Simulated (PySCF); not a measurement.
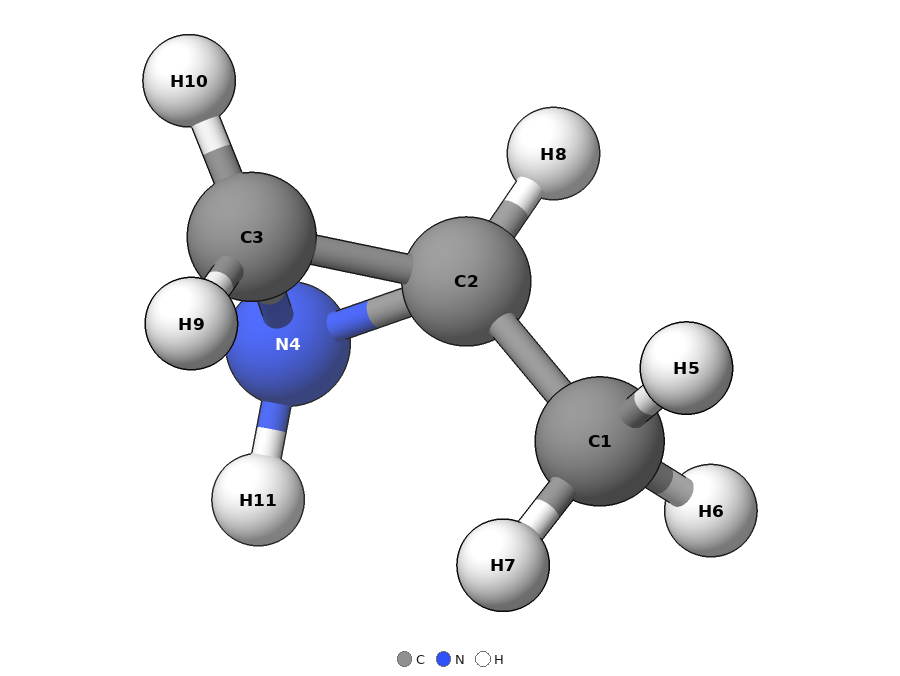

The computed structure is the end point of a GFN2-xTB optimisation. No frequency run is at hand to confirm it as a minimum. Level of theory: B3LYP/pcJ-1 indirect spin-spin coupling, non-relativistic, gas phase (PySCF 2.14.0). Isotopes: 13C, 1H, 15N.

Give the spin–spin coupling constants of these pairs, with the number of bonds between them: C2/N4, C3/N4, N4/H11, C1/N4, N4/H8, N4/H10, N4/H7, N4/H5.

```
   pair  bonds apart  J (Hz)
 C2, N4            1     8.7
 C3, N4            1     8.1
N4, H11            1   −62.7
 C1, N4            2     1.2
 N4, H8            2    −9.4
N4, H10            2    −7.8
 N4, H7            3    −1.0
 N4, H5            3    −1.2
```

Cost: the B3LYP/pcJ-1 indirect spin-spin coupling run behind this (11 atoms in its input) took 9.5 s (wall time) on one thread (processor not recorded).
